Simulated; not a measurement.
Run report: CmF₂, single-point calculation

The run: single-point calculation of CmF₂ (R-3m, 6 atoms in the cell). Method and program: DFT, PBE, plane waves, PAW, Ueff = 4 eV on Cm f, spin-polarised.

The structure was built on a prototype by a generator; it need not be a known phase.

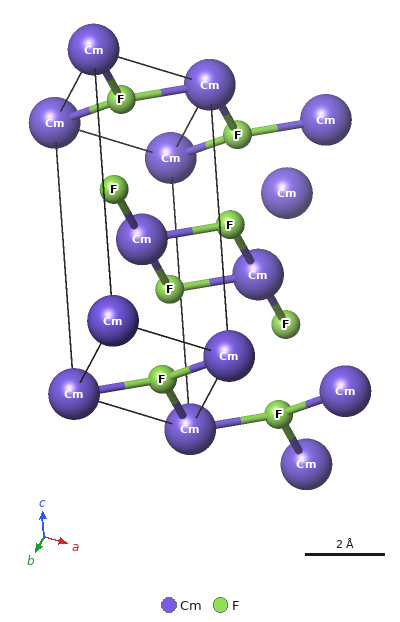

Figure 1. The input geometry (ball-and-stick view of the reduced cell, repeated 2 × 1 × 1, seen at an oblique angle).

### Input file
```yaml
crystal:
  lattice:
    - [2.076863857344, -1.199077907213, 8.779000570919]
    - [-2.076863857344, -1.199077907213, 8.779000570919]
    - [0.0, -4.796311628537, 8.779000570876]
  atoms:
    - { symbol: Cm, position: [0.0, 0.0, 1.0], spin: 7.0 }
    - { symbol: F, position: [0.3033732059333, 0.3033732059333, 0.8483133970333] }
    - { symbol: F, position: [0.696627001, 0.696627001, 0.6516864995] }
    - { symbol: Cm, position: [0.0, 0.0, 0.5], spin: -7.0 }
    - { symbol: F, position: [0.303372999, 0.303372999, 0.3483135005] }
    - { symbol: F, position: [0.6966267940667, 0.6966267940667, 0.1516866029667] }
basis:
  ecutwfc: 420
  ecutrho_ratio: 4
kpoints:
  mp_grid: { grid: [8, 8, 4] }
hamiltonian:
  xc: pbe
  hubbard: { sites: [{ species: Cm, l: f, u_eff: 4.0 }] }
scf:
  occupations: { method: gaussian, width: 0.05 }
  eigensolver: { kind: davidson }
output:
  forces: true
  stress: true
  write_density: true
  write_potential: true
  elf: true
  volumetric_format: npy
magnetization:
  spin_polarized: true
```

Hardware: 2 threads of Arm Neoverse V1, 24 GiB of memory available, shared host.

Launched with:
```bash
dft run input.yaml --threads 2 --pin off --max-ram 3072MiB --backend cpu --events-out ev --progress --plain --runs-dir out
```

### What the program printed
```
basis.fft_grid_basis auto: the FFT boxes are laid along the combinations [[1, -1, 0], [0, 1, 0], [0, -1, 1]] of the cell's own vectors, 4.154, 9.101 and 4.154 Å long. The dense box has 30×64×30 points. Along the cell's own vectors, as sized, it would have 64×64×72, 5.12 times as many. Of the 12 symmetry operations that the crystal satisfies within crystal.symmetry.tolerance (time reversal apart; of a slab, those that keep its plane) the dense box along the cell's own vectors carries 4, and the one as laid loses 2 of those. basis.fft_grid_basis: typed keeps the cell's own vectors: state it where this run's energies or levels are differenced outside the engine with another run's, or held beside a run that keeps those vectors. Those combinations have planes normal to reciprocal vector 3, as the cell's own vectors have. Each planar average written beside output.write_density, output.write_potential has a row for each plane of the box: 30. The volumetric files lie along those combinations, not along the cell's own vectors: a cube or XSF file states them, and fields.json those of NumPy files.
Cm: projections on atomic orbitals take those of the free atom [Xe 4f14 5d10] 5f7 6s2 6p6 6d1 7s2, of charge +0.00 (hamiltonian.pseudopotentials.projection_atoms); the dataset's partial waves leave at most 1.5e-4 of an orbital's norm unspanned inside its sphere
F: projections on atomic orbitals take those of the free atom [He] 2s2 2p5, of charge +0.00 (hamiltonian.pseudopotentials.projection_atoms); the dataset's partial waves leave at most 1.6e-8 of an orbital's norm unspanned inside its sphere
Engine: dft, aarch64-unknown-linux-gnu
Pseudopotentials: kind: paw
Pseudopotential: Cm, paw, valence charge 18, recommended cutoff 420 eV (normal), Cm.paw
Pseudopotential: F, paw, valence charge 7, recommended cutoff 420 eV (normal), F.paw
Functional definition: PBE
  parameter kappa = 0.804
  parameter beta = 0.06672455060314922
  exchange = pbe_x(kappa = kappa, mu = beta*pi^2/3)
  correlation = pbe_c(beta = beta)
davidson cushion auto → off  (block headroom 15 ≥ Hubbard manifold empty extent 7; pin scf.eigensolver.cushion to override)
Crystal: 6 atoms, lattice volume = 131.175 Å³
Basis set: ecut = 420 eV, 2525 PW (Γ), FFT grids on a1−a2, a2, −a2+a3, exchange–correlation on 60×128×60 points (8 copies of the dense FFT grid, shifted against one another)
Bands: 47, of which v1, the nominal top of the filled ones, is band 32 counted from 1 (31 counted from 0)
Symmetry: 12 space group operations
Space group: R-3m (ITA 166), of the structure as read, at distance tolerance 5.1e-5 Å
Magnetic group: BNS 166.102 (UNI 1332), of the structure as read, at distance tolerance 5.1e-5 Å
k-points: 35 of 256
Non-local potential: Cm, projectors of the file, l = 0: 3, l = 1: 2, l = 2: 2, l = 3: 3
Non-local potential: F, projectors of the file, l = 0: 2, l = 1: 2, l = 2: 1
PAW form: soft (Blöchl's): semilocal exchange-correlation on the pseudo side does not see the compensation charge
PAW one-centre angular grid: Cm, 590 points (default); XC on 64 Gauss nodes
PAW one-centre angular grid: F, 110 points (default); XC on 64 Gauss nodes
Initial density: superposition of atomic densities (chi_scale 0.1, normalization cell, long waves kept (reshape's long-wave potential 0.01 eV rms))
Starting moments: Σ|m| = 14 μB on 2 of 6 sites
Starting magnetic order: antiferromagnet; a translation exchanges its spin sublattices: spin-degenerate at every k-point
Initial wavefunctions: pseudopotential atomic-orbital guess
Functional: x = pbe(κ = 0.804, μ = 0.2195149727645171), c = pbe(β = 0.06672455060314922)
WARN: the translation (0, 0, 0.5) carries every atom to within crystal.symmetry.tolerance of an atom of its element with the starting moment reversed, but both spin channels are solved: site 1 translated lies 3.10e-7 (fractional; 2.73e-6 Å) from site 4 (counted from 0 in this solve's list of atoms, which can differ from the deck's where the deck declares a space group, asks for a supercell or sets defects), and one channel is solved only where every such distance is under 5.68e-14 (fractional). A two-channel solve makes about twice the Hamiltonian applications of a one-channel solve. Where the deck types every atom, coordinates typed digit for digit as the partner's plus the translation, between 0 and 1 (0.2553 and 0.7553), lie under that distance; relaxed ones, or ones converted from Cartesian, may not. crystal.symmetry.spin_inversion_symmetry: false solves both channels without this notice (see the input reference for what else it changes)
SCF iter   1: F=—  HF=-35642.251558 eV  |F-HF|=—  |Δ(HF+E_count)|=         —  Δρ=1.13e-1 (↑1.13e-1 ↓1.13e-1)  dr2=6.72e1  dr2_m=2.91e-1  M=0.000 μB ∫|m|=14.965 μB  β_m=0.30  ethr=1.00e-1  ⟨swp⟩=5.1  Hψ=9727  notcnv=0
Mixer restart at iter 1: flushing history
preconditioner: auto → Resta (q_TF=auto, 2.421 Å⁻¹)  ε∞=5.0  [insulator: Δε(μ)=0.091 eV  Ē_g=12.559 eV  σ=0.050 eV  W_gap=0.76  n_scr=36 (ndim 8)  ℏωp=25.1 eV  f_vac=0.135  D(μ)=1.93/eV (n_scr^D=4)  ε∞_Penn≈5.0]
spin=Collinear: Resta preconditioning applied to the charge; magnetization (m = ρ↑ − ρ↓) channel mixes plain (no charge-response kernel on spin).
SCF iter   2: F=—  HF=-35630.060013 eV  |F-HF|=—  |Δ(HF+E_count)|=    1.22e1  Δρ=2.97e-2 (↑2.97e-2 ↓2.97e-2)  dr2=7.52e0  dr2_m=8.88e-2  M=0.000 μB ∫|m|=14.572 μB  β_m=0.35  ethr=1.00e-1  ⟨swp⟩=3.6  Hψ=6980  notcnv=0
preconditioner: auto → Kerker (q_TF=auto, 2.421 Å⁻¹)  [metal: Δε(μ)=0.027 eV  Ē_g=13.792 eV  σ=0.050 eV  W_gap=0.29  n_scr=36 (ndim 8)  ℏωp=25.1 eV  f_vac=0.140  D(μ)=8.26/eV (n_scr^D=86)]
spin=Collinear: Kerker preconditioning applied to the charge; magnetization (m = ρ↑ − ρ↓) channel mixes plain (no charge-response kernel on spin).
SCF iter   3: F=—  HF=-35629.285327 eV  |F-HF|=—  |Δ(HF+E_count)|=   7.75e-1  Δρ=1.45e-2 (↑1.45e-2 ↓1.45e-2)  dr2=1.68e0  dr2_m=9.64e-3  M=-0.000 μB ∫|m|=14.577 μB  β_m=0.53  ethr=1.17e-2  ⟨swp⟩=4.8  Hψ=8925  notcnv=0  defer=7
SCF iter   4: F=—  HF=-35628.806636 eV  |F-HF|=—  |Δ(HF+E_count)|=   4.79e-1  Δρ=5.65e-3 (↑5.64e-3 ↓5.65e-3)  dr2=1.87e-1  dr2_m=7.68e-3  M=-0.000 μB ∫|m|=14.793 μB  β_m=0.68  ethr=2.63e-3  ⟨swp⟩=4.7  Hψ=8586  notcnv=0  defer=7
SCF iter   5: F=—  HF=-35628.986658 eV  |F-HF|=—  |Δ(HF+E_count)|=   1.80e-1  Δρ=3.87e-3 (↑3.87e-3 ↓3.85e-3)  dr2=6.18e-2  dr2_m=2.12e-3  M=-0.000 μB ∫|m|=14.980 μB  β_m=0.84  ethr=2.92e-4  ⟨swp⟩=5.2  Hψ=10222  notcnv=0  defer=13
SCF iter   6: F=—  HF=-35629.041817 eV  |F-HF|=—  |Δ(HF+E_count)|=   5.52e-2  Δρ=1.25e-3 (↑1.25e-3 ↓1.19e-3)  dr2=8.63e-3  dr2_m=1.98e-4  M=0.000 μB ∫|m|=15.087 μB  β_m=0.83  ethr=9.66e-5  ⟨swp⟩=4.5  Hψ=9590  notcnv=0  defer=17
SCF iter   7: F=—  HF=-35629.043431 eV  |F-HF|=—  |Δ(HF+E_count)|=   1.61e-3  Δρ=5.52e-4 (↑5.43e-4 ↓5.52e-4)  dr2=2.52e-3  dr2_m=2.10e-5  M=-0.000 μB ∫|m|=15.090 μB  β_m=0.92  ethr=1.35e-5  ⟨swp⟩=3.1  Hψ=7231  notcnv=0  defer=4
SCF iter   8: F=—  HF=-35629.045232 eV  |F-HF|=—  |Δ(HF+E_count)|=   1.80e-3  Δρ=2.53e-4 (↑2.36e-4 ↓2.53e-4)  dr2=5.17e-4  dr2_m=1.06e-5  M=0.000 μB ∫|m|=15.077 μB  β_m=0.96  ethr=3.93e-6  ⟨swp⟩=3.1  Hψ=6791  notcnv=0  defer=2
SCF iter   9: F=—  HF=-35629.045632 eV  |F-HF|=—  |Δ(HF+E_count)|=   4.00e-4  Δρ=1.69e-4 (↑1.69e-4 ↓1.20e-4)  dr2=1.00e-4  dr2_m=7.23e-6  M=-0.001 μB ∫|m|=15.069 μB  β_m=0.98  ethr=8.08e-7  ⟨swp⟩=3.8  Hψ=6531  notcnv=0  defer=5
SCF iter  10: F=—  HF=-35629.045725 eV  |F-HF|=—  |Δ(HF+E_count)|=   9.23e-5  Δρ=1.08e-4 (↑9.09e-5 ↓1.08e-4)  dr2=3.53e-5  dr2_m=1.41e-6  M=0.000 μB ∫|m|=15.064 μB  β_m=0.88  ethr=1.57e-7  ⟨swp⟩=4.2  Hψ=7420  notcnv=0  defer=1
SCF iter  11: F=—  HF=-35629.045729 eV  |F-HF|=—  |Δ(HF+E_count)|=   4.25e-6  Δρ=3.66e-5 (↑3.59e-5 ↓3.66e-5)  dr2=6.69e-6  dr2_m=4.67e-7  M=-0.000 μB ∫|m|=15.062 μB  β_m=0.94  ethr=5.52e-8  ⟨swp⟩=4.0  Hψ=6885  notcnv=0
SCF iter  12: F=—  HF=-35629.045734 eV  |F-HF|=—  |Δ(HF+E_count)|=   5.29e-6  Δρ=1.41e-5 (↑1.41e-5 ↓1.32e-5)  dr2=1.53e-6  dr2_m=9.96e-9  M=0.000 μB ∫|m|=15.060 μB  β_m=0.97  ethr=1.04e-8  ⟨swp⟩=4.4  Hψ=7151  notcnv=0
SCF iter  13: F=—  HF=-35629.045735 eV  |F-HF|=—  |Δ(HF+E_count)|=   4.68e-7  Δρ=8.67e-6 (↑7.74e-6 ↓8.67e-6)  dr2=5.38e-7  dr2_m=7.13e-9  M=0.000 μB ∫|m|=15.060 μB  β_m=0.98  ethr=2.39e-9  ⟨swp⟩=3.9  Hψ=6974  notcnv=0
SCF iter  14: F=—  HF=-35629.045735 eV  |F-HF|=—  |Δ(HF+E_count)|=   9.99e-8  Δρ=5.13e-6 (↑5.05e-6 ↓5.13e-6)  dr2=1.49e-7  dr2_m=1.46e-9  M=0.000 μB ∫|m|=15.060 μB  β_m=0.99  ethr=8.41e-10  ⟨swp⟩=3.1  Hψ=6593  notcnv=0
SCF iter  15: F=-35629.045735 eV  HF=-35629.045735 eV  |F-HF|=1.94e-8  |Δ(HF+E_count)|=   5.74e-8  Δρ=2.98e-6 (↑2.31e-6 ↓2.98e-6)  dr2=3.31e-8  dr2_m=1.00e-9  M=-0.000 μB ∫|m|=15.060 μB  ethr=2.32e-10  ⟨swp⟩=3.9  Hψ=6888  notcnv=0
SCF 1 converged in 15 iterations: F = -35629.045735 eV  dr2 = 3.31e-8
  Residual-converged pass: ⟨swp⟩=6.0  Hψ=12626  notcnv=0  max |occ|·‖R‖ = 9.9e-9 eV (tolerance 1.0e-8 eV)  dr2=3.53e-8  dr2_m=1.03e-9  dr2_onsite=8.61e-9  max |Δocc| = 1.1e-8
  greatest PAW one-centre occupation: 0.995 electrons in one spin orbital (limit 2), on the Cm atom at site 3 (counted from 0), in its partial waves of l = 0
```

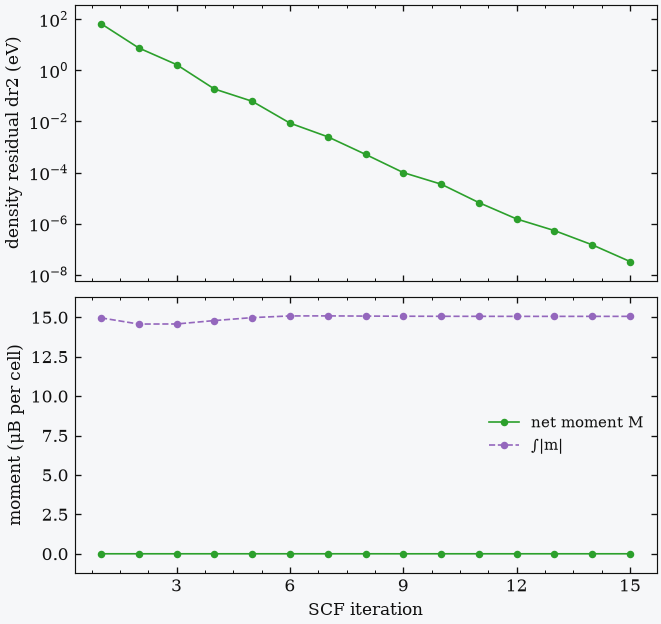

Figure 2. Convergence of the self-consistent field: density residual dr2 and magnetic moment against the SCF iteration. The residual falls at every step. The net moment stays at 0.0 μB per cell.

```
SCF converged after 15 iterations
Magnetization: -0.0000 μB (32.0000 up, 32.0000 down)
Absolute magnetization: 15.0601 μB (∫|ρ↑−ρ↓|, with the PAW one-centre terms)
Spin contamination: 7.5054 ħ² per cell (⟨S²⟩ above its minimum at these occupations)
Per-site moments (μB) at R_I (Å): [(6.609524808252432, 1.0025368763238653), (-0.004113665607626564, 1.0025366938520757), (0.004113804751943222, 1.0025368763238656), (-6.609533893508129, 1.0025366938520757), (0.004113804751942607, 1.0025368763238653), (-0.004113665607626126, 1.002536693852076)]
Free energy (F): -35629.045735 eV
Harris-Foulkes:  -35629.045735 eV  (|F-HF|=1.94e-8)
Internal energy: -35629.042515 eV  (E = F + TS)
E sigma→0 (E₀):  -35629.044125 eV
Entropy (-TS):   -0.003220 eV (-0.537 meV/atom)
Fermi energy:    8.932126 eV
--- Per-component energies (eV) ---
  E_band       = -373.844749
  E_kinetic    = 1529.682687
  E_local      = -7820.944597  (includes V_loc(G=0)·N_el)
  E_nonlocal   = 1866.214311
  E_hartree    = 3047.235871
  E_xc         = -667.113850
  E_vxc        = -787.907935  (∫ρ·V_xc dr)
  E_hubbard    = 0.281311  (on-site DFT+U / exact-exchange correction)
  E_vhub       = -27.688785  (the Hubbard potential's part of the band-sum identity)
  E_paw        = -28619.057356  (= ΣΔE_a)
  E_vpaw       = -1227.687114  (= ΣTr[D̂ρ^β])
  E_aug_tail   = 0.008275  (compensation charges beyond the density's cutoff)
  E_ewald      = -4965.349166
  E_smearing   = -0.003220  (= −TS)
  E_closure    = 0.000000  (closes the sum)
  Σ components = -35629.045735   (vs F -35629.045735, Δ=0.00e0)
--- Forces (eV/Å), atoms counted from 1 ---
  atom   1  Cm     0.00000000    -0.00000000     0.00000000
  atom   2  F      0.00000000    -0.00000000     0.00085934
  atom   3  F      0.00000000     0.00000000    -0.00086507
  atom   4  Cm     0.00000000     0.00000000    -0.00000000
  atom   5  F      0.00000000    -0.00000000     0.00086507
  atom   6  F      0.00000000     0.00000000    -0.00085934
  max |Σ_I F_I| component: 1.16e-18 eV/Å
--- Stress (GPa, compression-positive) ---
       -0.029331       0.000000       0.000000
        0.000000      -0.029331      -0.000000
       -0.000000      -0.000000       0.029561
  P = ⅓ Tr σ = -0.0097 GPa (-0.097 kbar)
--- Band table (eV; the first three rows and the last of 70) ---
  k-point 0 ↑: bands = ["-44.7528", "-40.8478", "-17.1132", "-17.0995", "-16.4396", "-16.3454", "-14.5865", "-14.5865", "-14.5259", "-11.7845", "-11.7845", "-11.6148", "0.0551", "0.0551", "0.1818", "0.1818", "1.2742", "1.6803", "1.6803", "1.8347", "2.1442", "2.1641", "2.1641", "2.2789", "2.2885", "2.3439", "2.8488", "2.8508", "2.8508", "3.3545", "3.3545", "6.9263", "10.0758", "10.1982", "10.1982", "10.3201", "10.3201", "10.3889", "10.4074", "10.4267", "10.8424", "10.8424", "10.9460", "12.1825", "12.3879", "12.3879", "13.5887"]
  k-point 1 ↑: bands = ["-44.7497", "-40.8431", "-17.4537", "-17.2329", "-16.5188", "-16.4673", "-14.6305", "-14.5841", "-14.0048", "-11.8515", "-11.6445", "-11.4029", "0.3806", "0.4183", "0.6869", "0.8078", "1.2139", "1.4163", "1.6181", "1.7596", "1.8936", "1.9075", "2.1779", "2.3604", "2.3767", "2.5348", "2.5891", "2.6251", "2.7952", "3.0291", "3.1095", "7.6967", "9.9918", "10.2094", "10.2208", "10.2523", "10.2658", "10.3411", "10.3867", "10.4516", "10.7566", "10.8361", "11.2172", "12.2193", "12.5231", "13.0904", "13.5778"]
  k-point 2 ↑: bands = ["-44.7467", "-40.8384", "-17.6995", "-17.3244", "-16.6262", "-16.6235", "-14.6739", "-14.6296", "-13.4810", "-11.9166", "-11.6585", "-11.0024", "0.4107", "0.5296", "0.7365", "0.9095", "1.4855", "1.5101", "1.7914", "1.9959", "2.0086", "2.0213", "2.1112", "2.1705", "2.1873", "2.1914", "2.2093", "2.5037", "2.9219", "2.9446", "3.7006", "8.7336", "9.9825", "10.1186", "10.1956", "10.2193", "10.2339", "10.3087", "10.3574", "10.4119", "10.6022", "10.6784", "10.9177", "11.8156", "12.0488", "12.9519", "13.7960"]
  k-point 34 ↓: bands = ["-44.7529", "-40.8477", "-17.1128", "-17.1000", "-16.4393", "-16.3456", "-14.5867", "-14.5867", "-14.5261", "-11.7845", "-11.7845", "-11.6148", "0.0553", "0.0553", "0.1818", "0.1818", "1.2742", "1.6803", "1.6803", "1.8178", "2.1641", "2.1641", "2.1931", "2.2307", "2.2883", "2.3552", "2.8406", "2.8508", "2.8508", "3.3543", "3.3543", "7.5478", "8.3595", "10.1896", "10.1896", "10.3060", "10.3201", "10.3201", "10.3890", "10.4105", "10.8581", "10.8581", "12.1621", "12.3820", "12.3820", "13.4689", "14.1043"]
Occupation matrices written to [file]
```

### File rho_z.tsv
```
# z_ang	rho[e/angstrom^3]	rho_spin[e/angstrom^3]
# format = dft-planar-average/11
# lattice	2.076863857	-1.199077907	8.779000571
# lattice	-2.076863857	-1.199077907	8.779000571
# lattice	0.000000000	-4.796311629	8.779000571
# sites	6
# site	96	0.000000000	-4.796311629	8.779000571
# site	9	0.000000000	-4.796311629	12.773970893
# site	9	0.000000000	-4.796311629	17.952533830
# site	96	0.000000000	-2.398155814	4.389500285
# site	9	0.000000000	-2.398155814	8.384467883
# site	9	0.000000000	-2.398155814	13.563030820
0.000000	5.334313e-1	2.180865e-1
0.333459	5.330435e-1	2.054757e-1
0.666918	5.306858e-1	1.721984e-1
1.000377	5.227852e-1	1.292354e-1
1.333836	5.038057e-1	8.778851e-2
1.667295	4.705097e-1	5.412296e-2
2.000754	4.301670e-1	2.877516e-2
2.334213	4.015158e-1	8.971377e-3
2.667673	4.015159e-1	-8.971240e-3
3.001132	4.301672e-1	-2.877500e-2
3.334591	4.705100e-1	-5.412274e-2
3.668050	5.038059e-1	-8.778821e-2
4.001509	5.227851e-1	-1.292350e-1
4.334968	5.306855e-1	-1.721979e-1
4.668427	5.330429e-1	-2.054750e-1
5.001886	5.334306e-1	-2.180859e-1
5.335345	5.330429e-1	-2.054750e-1
5.668804	5.306855e-1	-1.721979e-1
6.002263	5.227851e-1	-1.292350e-1
6.335722	5.038059e-1	-8.778821e-2
6.669181	4.705100e-1	-5.412274e-2
7.002640	4.301672e-1	-2.877500e-2
7.336100	4.015159e-1	-8.971240e-3
7.669559	4.015158e-1	8.971377e-3
8.003018	4.301670e-1	2.877516e-2
8.336477	4.705097e-1	5.412296e-2
8.669936	5.038057e-1	8.778851e-2
9.003395	5.227852e-1	1.292354e-1
9.336854	5.306858e-1	1.721984e-1
9.670313	5.330435e-1	2.054757e-1
```

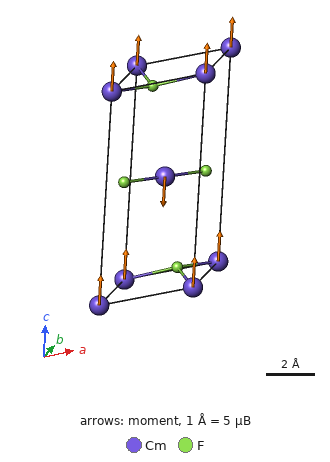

Figure 3. Magnetic moments of the sites as orange arrows (ball-and-stick view of the reduced cell, seen slightly off an axis); small moments hardly show. The run is collinear, so the axis drawn is arbitrary. Site moments: Cm4 (−6.61 μB); Cm1 (6.61 μB). They are counted near the atoms and needn't add up to the moment of the cell. Atoms are counted from 1 in the order of the input.

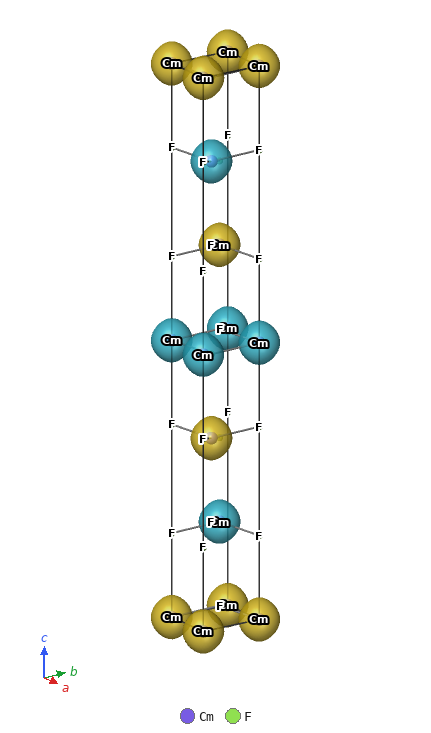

Figure 4. Isosurfaces of the magnetisation density (up minus down) at +0.3 (yellow) and −0.3 e/Å³ (cyan), seen slightly off an axis. Sticks mark near contacts. The outline is the cell set on symmetry axes of the magnetic structure. The cell of the calculation (6 atoms) carries 0.0 μB net. The fields are those of the smooth PAW valence density.

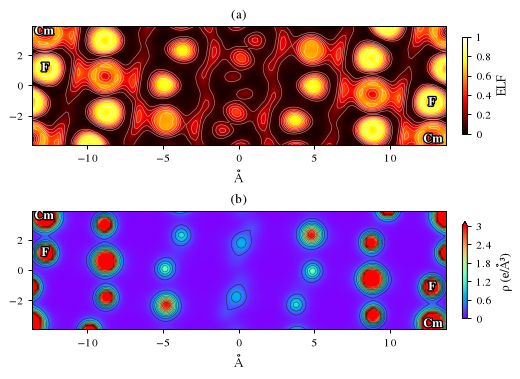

Figure 5. (a) ELF; (b) valence pseudo-density on the (111) plane of the conventional cell of the magnetic structure. Atoms in the plane: Cm and F. Cm–F (2.43 Å): ρ is about 0.4 e/Å³ halfway, with its minimum of 0.34 e/Å³ about 1.3 Å from Cm; the ELF is about 0.15 at the midpoint; no shared pair; the contact is polar. Away from the nuclei the density in this plane falls to 0.01 e/Å³ at its lowest. The strong features right at Cm lie inside the PAW spheres (semicore, d or f shells) and say nothing about bonding.

### Key numbers

```tsv
quantity	value
outcome	converged
space group (tolerance 0.01 Å)	R-3m (166)
electrons treated	64
free energy	−35629.0457 eV
Fermi energy	8.932 eV
net moment of the cell	0.00 μB
integrated absolute moment	15.06 μB
pressure	−0.01 GPa
largest force (length of the vector)	0.001 eV/Å
wall time	33 s (CPU time 65 s)
peak memory	0.71 GiB
```

Settings chosen away from the usual ones: scf.eigensolver.kind = "davidson". The electronic state found may not be the lowest one. DFT+U on an f shell has many self-consistent states, and spin–orbit coupling is left out here.
